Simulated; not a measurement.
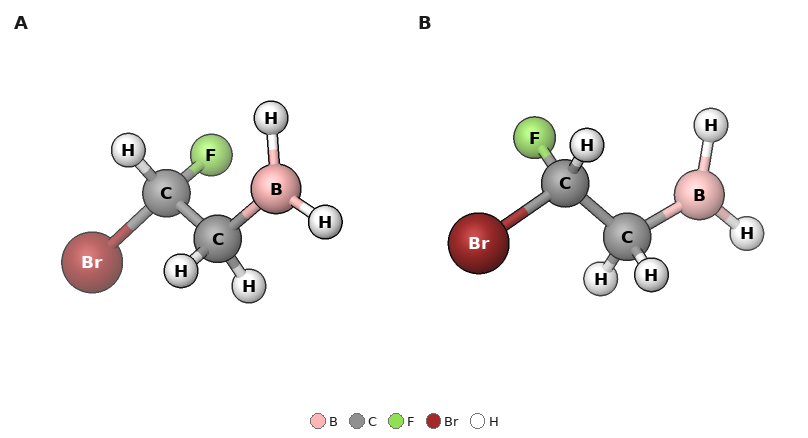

Distant atoms are faded towards the background colour. The computed structure is the end point of a PBE-D4/def2-SVP optimisation. No frequency run is at hand to confirm it as a minimum.

Are A and B the same structure? If not, how do they differ?

Yes. They are the same structure, C2H5BBrF (BC[C@@H](F)Br), seen from two directions: a rotation takes one into the other. The geometry is chiral (C1), so its mirror image would differ.

A run of the calculation behind this (10 atoms in its input) needed 22 s (wall time) on 4 threads of Arm Neoverse V2. The host was shared with other jobs. The program was a development build.
